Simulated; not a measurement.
Consider GeH2C (slab).

Input file:

```
crystal:
  lattice:
    - [3.2525142761, 0.0, 0.0]
    - [-1.626257138, 2.8167599893, 0.0]
    - [0.0, 0.0, 24.0243772544]
  atoms:
    - { symbol: C, position: [0.3333333333, 0.6666666667, 0.2772449293] }
    - { symbol: Ge, position: [0.6666666667, 0.3333333333, 0.2516889416] }
    - { symbol: H, position: [0.3333333333, 0.6666666667, 0.3230963511] }
    - { symbol: H, position: [0.6666666667, 0.3333333333, 0.1873097459] }
    - { symbol: C, position: [1.1666666667, 0.6666666667, 0.5274986014] }
    - { symbol: Ge, position: [0.8333333333, 1.0, 0.5019426137] }
    - { symbol: H, position: [1.1666666667, 0.6666666667, 0.5733500231] }
    - { symbol: H, position: [0.8333333333, 1.0, 0.437563418] }
basis:
  ecutwfc: 420
kpoints:
  mp_grid: { grid: [9, 9, 1] }
hamiltonian:
  xc: pbe
  dispersion: d3bj
scf:
  occupations: { method: gaussian, width: 0.05 }
output:
  forces: true
  eigenvalues: true
  write_density: true
  write_potential: true
  elf: true
  volumetric_format: npy
efield:
  axis: 3
  dipole_correction: true
  ramp_width: 0.04
```

Command:

```sh
dft run input.yaml --threads 1 --pin off --max-ram 3072MiB --backend cpu --events-out ev --progress --plain --runs-dir out
```

Theory: DFT PBE+D3(BJ), scalar-relativistic, plane waves, PAW.

Q: What can the converged valence pseudo-density and electron localisation function tell about the bonding?

A: C–H (1.10 Å): ρ at the midpoint is about 1.9 e/Å³; the ELF climbs to about 1 towards the hydrogen, as it does in any bond to H: an ordinary covalent bond to hydrogen.
Ge–H (1.55 Å): ρ at the midpoint is about 1.1 e/Å³; the ELF climbs to about 1 towards the hydrogen.
Ge–C (1.98 Å): ρ at the midpoint is about 0.83 e/Å³; the ELF peaks at about 0.90 in the valence shell of C, 0.7 Å from its nucleus, and is about 0.70 at the midpoint.

Q: Does the calculation give a band gap?

A: It is gapped, with a Kohn–Sham gap of 2.0 eV on the k-point mesh, an upper bound to the gap of this method.

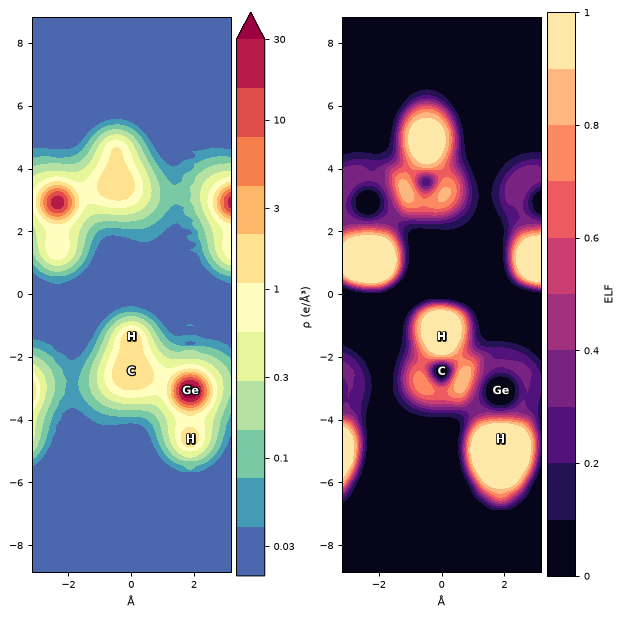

Computed valence pseudo-density and electron localisation function on the (110) plane of the calculation cell, a cut from vacuum to vacuum, in this order. Atoms just off the plane (C, 0.3 Å away, Ge, 0.3 Å away and H, 0.3 Å away) can leave unmarked features too.

Time and hardware: the PBE+D3(BJ) single point behind this (8 atoms in its input) took 86 s of wall time on one thread of AMD EPYC 7571, with a peak memory of 0.52 GiB. The host was shared, and the program was a development build.
